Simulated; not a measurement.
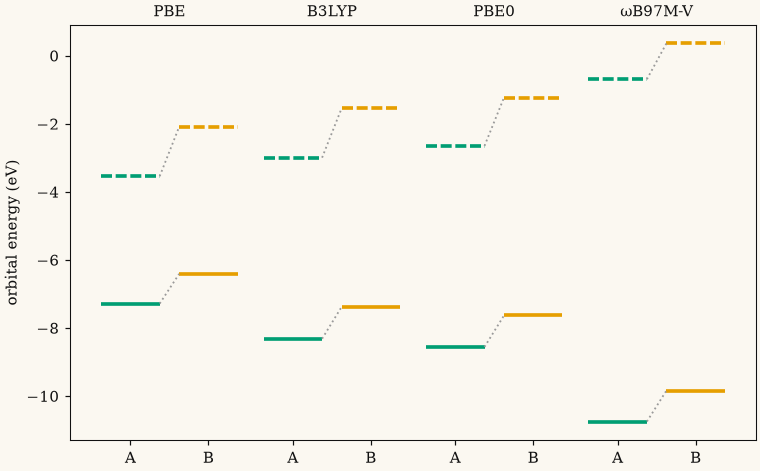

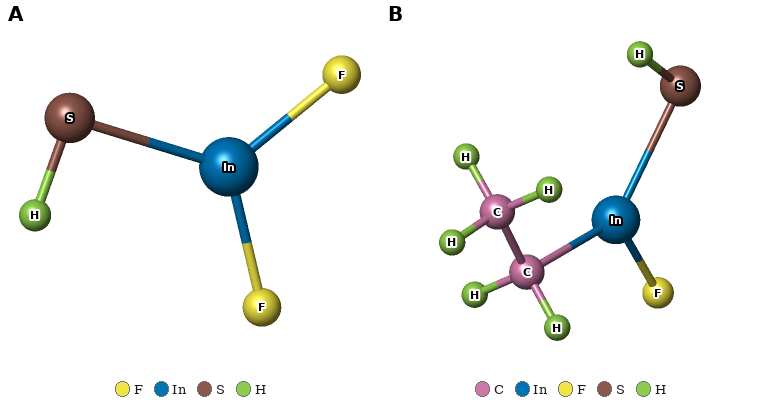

One change: A, InHSF₂ (SMILES [F][In]([F])[SH]), becomes B, C₂H₆FInS (SMILES C[CH2][In]([F])[SH]). F on In is replaced by C₂H₅. HOMO (solid) and LUMO (dashed) computed in def2-TZVPP at PBE0-D4/def2-TZVP geometries, both minima by their frequencies, gas phase. Empty levels above zero depend strongly on the basis.

What does the change do to HOMO and LUMO?

Answer. PBE: the HOMO rises by 0.87 eV, the LUMO rises by 1.45 eV, and the separation goes from 3.74 to 4.32 eV. B3LYP: the HOMO rises by 0.94 eV, the LUMO rises by 1.45 eV, and the separation goes from 5.32 to 5.84 eV. PBE0: the HOMO rises by 0.92 eV, the LUMO rises by 1.42 eV, and the separation goes from 5.91 to 6.40 eV. ωB97M-V: the HOMO rises by 0.91 eV, the LUMO rises by 1.05 eV, and the separation goes from 10.06 to 10.20 eV.

Do the functionals agree on the effect?

Answer. They agree on the direction for both levels; the HOMO shift lies between 0.87 and 0.94 eV and the LUMO shift between 1.05 and 1.45 eV, while the separations themselves differ by up to 6.3 eV between functionals.

Caveats: core potentials past krypton; spin-orbit coupling is left out, and with In it can shift these values; one conformer of each flexible molecule.
